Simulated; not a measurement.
# LiSi2N2: a trial structure relaxed

Where does this trial cell of LiSi2N2 go when cell and atoms are let free?

Method: DFT PBE, scalar-relativistic, plane waves, PAW.

### Step 1. Starting point

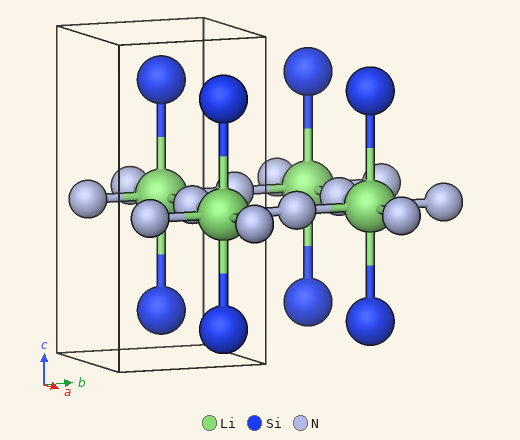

Start, viewed slightly off an axis; lithium green, silicon blue, nitrogen light blue. 2×2×1 cells are drawn. Atoms on the faces are drawn again on the opposite ones.

Coordinates:

```xyz
5
Lattice="3.2953 0.0000 0.0000 0.0000 3.2953 0.0000 0.0000 0.0000 6.8238" Properties=species:S:1:pos:R:3 pbc="T T T"
Li    1.6476    1.6476    3.4119
Si    1.6476    1.6476    5.8155
Si    1.6476    1.6476    1.0083
N     1.6476    0.0000    3.4119
N     0.0000    1.6476    3.4119
```

The cell is invented: random cell by space group and Wyckoff sites (P4/mmm, No. 123). Lengths come from tabulated atomic sizes and are only a guess.

### Step 2. Probe: one point on a coarse mesh

The input, input.yaml:

```yaml
crystal:
  lattice:
    - [3.29529909, 0.0, 0.0]
    - [0.0, 3.29529909, 0.0]
    - [0.0, 0.0, 6.8238067]
  atoms:
    - { symbol: Li, position: [0.5, 0.5, 0.5] }
    - { symbol: Si, position: [0.5, 0.5, 0.85223263] }
    - { symbol: Si, position: [0.5, 0.5, 0.14776737] }
    - { symbol: "N", position: [0.5, 0.0, 0.5] }
    - { symbol: "N", position: [0.0, 0.5, 0.5] }
basis:
  ecutwfc: 420
kpoints:
  mp_grid: { grid: [6, 6, 4] }
hamiltonian:
  xc: pbe
scf:
  occupations: { method: gaussian, width: 0.1 }
  lower_state_search: "off"
output:
  forces: true
  stress: true
  eigenvalues: true
```

Launch:

```bash
> dft run input.yaml --threads 1 --pin off --max-ram 2560MiB --backend cpu --events-out ev --progress --plain --runs-dir out
```

What it wrote (excerpt; [...] marks lines left out):

```text
[...]
SCF converged after 7 iterations
Free energy (F): -2233.090157 eV
[...]
E sigma→0 (E₀):  -2233.084555 eV
Entropy (-TS):   -0.011205 eV (-2.241 meV/atom)
Fermi energy:    4.386768 eV
[...]
--- Forces (eV/Å), atoms counted from 1 ---
  atom   1  Li     0.00000000     0.00000000     0.00000000
  atom   2  Si     0.00000000     0.00000000    -5.39302155
  atom   3  Si     0.00000000     0.00000000     5.39302155
  atom   4  N      0.00000000     0.00000000     0.00000000
  atom   5  N      0.00000000     0.00000000     0.00000000
[...]
--- Stress (GPa, compression-positive) ---
        4.150772       0.000000       0.000000
        0.000000       4.150772       0.000000
        0.000000       0.000000      16.168512
  P = ⅓ Tr σ = 8.1567 GPa (81.567 kbar)
--- Band table (eV; the first three rows and the last of 30) ---
  k-point 0: bands = ["-38.5700", "-10.0522", "-6.0218", "-6.0096", "-2.7345", "0.5107", "0.5107", "3.0839", "3.2342", "4.7885", "6.2015", "6.2015", "6.3058", "6.3058", "9.7434", "9.7434"]
[...]
```

Wall time 1.3 s (1 thread of Intel Xeon 6975P-C (Granite Rapids), shared host); peak memory 0.38 GiB.

From the probe: pressure 8.2 GPa, largest force 5.39 eV/Å, gap on this mesh none (metal). A guess like this is first relaxed loosely on the coarse mesh.

### Step 3. Spin check on a coarse mesh

input.yaml: that of step 2 with these lines changed.

```diff
@@ -9,4 +9,4 @@
     - { symbol: Si, position: [0.5, 0.5, 0.14776737] }
-    - { symbol: "N", position: [0.5, 0.0, 0.5] }
-    - { symbol: "N", position: [0.0, 0.5, 0.5] }
+    - { symbol: "N", position: [0.5, 0.0, 0.5], spin: 1.0 }
+    - { symbol: "N", position: [0.0, 0.5, 0.5], spin: 1.0 }
 basis:
@@ -24 +24,4 @@
   eigenvalues: true
+  populations: true
+magnetization:
+  spin_polarized: true
```

Launch:

```bash
> dft run input.yaml --threads 1 --pin off --max-ram 2560MiB --backend cpu --events-out ev --progress --plain --runs-dir out
```

What it wrote (excerpt; [...] marks lines left out):

```text
[...]
SCF converged after 22 iterations
Magnetization: -0.0000 μB (10.5000 up, 10.5000 down)
Absolute magnetization: 0.0000 μB (∫|ρ↑−ρ↓|, with the PAW one-centre terms)
Spin contamination: 0.0000 ħ² per cell (⟨S²⟩ above its minimum at these occupations)
[...]
  k-point 0 ↑: bands = ["-38.5699", "-10.0523", "-6.0218", "-6.0096", "-2.7344", "0.5107", "0.5107", "3.0839", "3.2342", "4.7885", "6.2015", "6.2015", "6.3058", "6.3058", "9.7434", "9.7434", "10.1824"]
[...]
--- Löwdin populations: 5 sites ---
  site symbol       q [e]    m [muB]
     0     Li      2.3228     0.0000
     1     Si      3.7284     0.0000
     2     Si      3.7284     0.0000
     3      N      5.5053    -0.0000
     4      N      5.5053    -0.0000
  spilling = 0.009992 (of n_electrons = 21.000000)
```

Run time: 5.1 s. Hardware: 1 thread of Intel Xeon 6975P-C (Granite Rapids), shared host; peak memory 0.41 GiB.

By site:

```tsv
atom	Löwdin electrons
Li1	2.32
Si2	3.73
Si3	3.73
N4	5.51
N5	5.51
```

The Löwdin counts miss 0.21 of the 21 electrons, which the atomic orbitals do not span, so they are no charges.

The same cell is solved with trial moments on N. The largest site moment that stays is 0.00 μB and the cell's total 0.00 μB. The workflow keeps spin only above 0.25 μB on a site, so the next run goes without spin.

(Part 1 of 3 ends here.)
